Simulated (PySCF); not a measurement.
Consider C$_{7}$H$_{9}$ClSSi.

Input

```
{"job": {"kind": "nmr", "xc": "PBE0", "basis": "pcSseg-1"}, "charge": 0, "multiplicity": 1}
C      4.366738     0.639163    -0.291619
C      3.683594    -0.346155    -0.195812
Si     2.562480    -1.805182    -0.017143
Cl     3.247836    -3.072375     1.382497
S      0.636450    -1.083006     0.652418
C      0.336666     0.188317    -0.527633
C     -0.809118     0.832969    -0.765897
C     -2.124981     0.678645    -0.174325
C     -3.127231     1.444932    -0.613302
C     -2.342787    -0.330296     0.909085
H      4.979579     1.490383    -0.376987
H      2.403739    -2.460579    -1.308981
H      1.221924     0.459306    -1.082298
H     -0.758062     1.599122    -1.531734
H     -2.988999     2.173715    -1.394239
H     -4.120617     1.364835    -0.206841
H     -2.118283    -1.331510     0.546463
H     -1.684713    -0.129992     1.752205
H     -3.374018    -0.303042     1.251845
```

Command:

```sh
OMP_NUM_THREADS=1 python probes_run.py task.json out
```

Geometry: GFN2-xTB.

These are results of PySCF, PBE0/pcSseg-1, SCF density, gas phase, non-relativistic, not measurements.

Predict the electron density and electron localisation function between the atoms.

C–S (1.76 Å): ρ is about 1.3 e/Å³ halfway; the ELF peaks at about 0.90 between the atoms; a covalent bond.
C–H (1.08 Å): ρ is about 2.1 e/Å³ halfway; the ELF climbs to about 1 towards the hydrogen, as it does in any bond to H: an ordinary covalent bond to hydrogen.

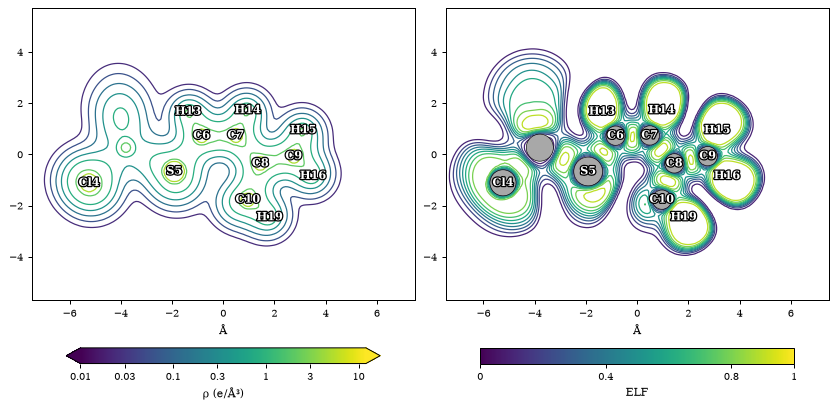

Computed electron density and electron localisation function on the plane of atoms C7, C6 and H13, in this order. Grey discs cover the atomic cores in the ELF map. 

The PBE0/pcSseg-1 NMR shielding run behind this (19 atoms in its input) took 63 s of wall time on one thread of Arm Neoverse V2, with a peak memory of 1 GiB. The host was shared with other jobs, which can slow a run.
